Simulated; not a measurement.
# Frequency calculation of C₂H₂O₂

System: C₂H₂O₂, SMILES O=CC=O.
Method: HF/3-21G, RHF.

The geometry was optimised with HF/3-21G. Figures and captions count atoms from 1; the log counts them from 0 in places.

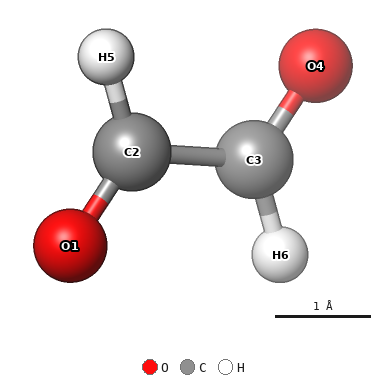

The input geometry (ball-and-stick view, seen at a tilt; atoms are numbered from 1 in the order of the input).

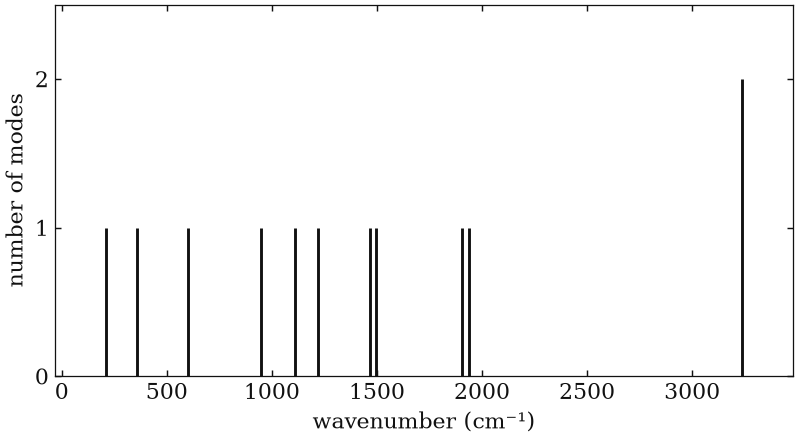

Harmonic vibrational wavenumbers from the force constants; neighbouring modes closer than 14 cm⁻¹ are counted in one stick. 12 modes from 211 to 3238 cm⁻¹, none imaginary.

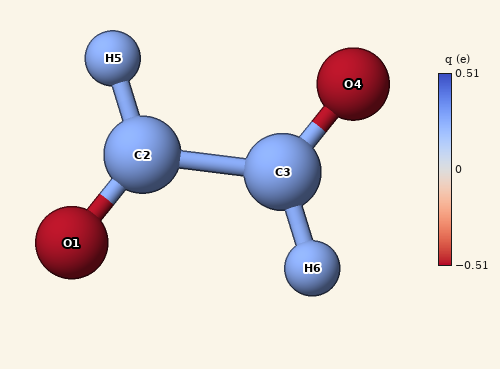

Mulliken charges, as the colour of each atom (ball-and-stick view, seen on its broad side; atoms are numbered from 1 in the order of the input). By element: O −0.49, C +0.25 and H +0.24 e.

The input and output of the run follow.

## Input
```yaml
crystal:
  periodic: [false, false, false]
  atoms:
    - {symbol: O, position_ang: [1.137216, -0.300125, -1.257567]}
    - {symbol: C, position_ang: [0.517728, 0.328115, -0.435327]}
    - {symbol: C, position_ang: [-0.517727, -0.328118, 0.435321]}
    - {symbol: O, position_ang: [-1.137140, 0.300102, 1.257633]}
    - {symbol: H, position_ang: [0.644950, 1.386729, -0.253741]}
    - {symbol: H, position_ang: [-0.645017, -1.386713, 0.253671]}
basis:
  gaussian:
    orbitals: 3-21G.json
hamiltonian:
  xc: hf
phonons:
  temperatures: {t_min: 298.15, t_max: 298.15, t_step: 1}
```

Launched with:
```bash
dft run input.yaml --threads 1 --pin off --max-ram 3480MiB --events-out events.jsonl --progress --plain --runs-dir runs
```

## The program's output
```
Functional definition: HF
  name "HF"
  exchange = exact_x
  correlation = 0
505 factors; integrals over basis functions are off by at most 5.0e-4 eV
mean field evaluation 1: about -6126.9959 eV, gradient 4.2e1 eV
mean field evaluation 2: about -6126.9995 eV, gradient 4.2e1 eV
mean field evaluation 4: about -6130.8424 eV, gradient 3.2e0 eV
mean field evaluation 8: about -6130.9147 eV, gradient 3.8e-5 eV
mean field -6130.91449888 eV, -225.3069521506 hartree, gradient 1.6e-5 eV, S^2 0.000000; 0 other end points of the search recorded, 0 dependent functions left out
the calculation of the forces begins
reference -6130.91449888 eV, -225.3069521506 hartree; 15, 15 occupied and 25, 25 virtual orbitals, 505 factors
these checks for a lower state are left out or cut short: stability, starts, cluster_reference, orbital_swaps, neighbouring_geometries, increment
505 factors; integrals over basis functions are off by at most 5.0e-4 eV
mean field evaluation 16: about -6130.9144 eV, gradient 2.3e-5 eV
mean field -6130.91441272 eV, -225.3069489843 hartree, gradient 1.8e-6 eV, S^2 0.000000; 0 other end points of the search recorded, 0 dependent functions left out
[... from here on the field's lines of each further geometry are left out, up to the last ...]
the calculation of the forces begins
reference -6130.91448437 eV, -225.3069516174 hartree; 15, 15 occupied and 25, 25 virtual orbitals, 505 factors
these checks for a lower state are left out or cut short: stability, starts, cluster_reference, orbital_swaps, neighbouring_geometries, increment
505 factors; integrals over basis functions are off by at most 5.0e-4 eV
mean field -6130.91447722 eV, -225.3069513548 hartree, gradient 1.8e-6 eV, S^2 0.000000; 0 other end points of the search recorded, 0 dependent functions left out
the calculation of the forces begins
reference -6130.91447722 eV, -225.3069513548 hartree; 15, 15 occupied and 25, 25 virtual orbitals, 505 factors
Total energy: -6130.91449888 eV, -225.3069521506 hartree
Atom 0 at     1.137216    -0.300125    -1.257567 Å, force     0.000992     0.001590    -0.000240 eV/Å
Atom 1 at     0.517728     0.328115    -0.435327 Å, force    -0.001929    -0.000134     0.000626 eV/Å
Atom 2 at    -0.517727    -0.328118     0.435321 Å, force     0.001937     0.000131    -0.000606 eV/Å
Atom 3 at    -1.137140     0.300102     1.257633 Å, force    -0.001056    -0.001579     0.000168 eV/Å
Atom 4 at     0.644950     1.386729    -0.253741 Å, force     0.001476    -0.001021    -0.001365 eV/Å
Atom 5 at    -0.645017    -1.386713     0.253671 Å, force    -0.001420     0.001013     0.001417 eV/Å
Dipole moment:    -0.000033     0.000009    -0.000032 e Å
Vibrations: 210.91 356.02 600.97 947.65 1110.31 1217.77 1465.68 1494.14 1904.57 1936.66 3235.92 3238.46 cm⁻¹, zero-point energy 1.098441 eV
```

## Results in brief

```tsv
quantity	value
outcome	converged
total energy	−225.306952 hartree
basis functions	40
largest force	0.002 eV/Å
zero-point energy	0.040367 hartree
dipole moment	0.00 D
wavenumbers, lowest and highest	211 and 3238 cm⁻¹
hardware	1 thread of Arm Neoverse V1, 24 GiB of memory available, shared host
wall time	8.7 s
peak memory	0.083 GiB
```
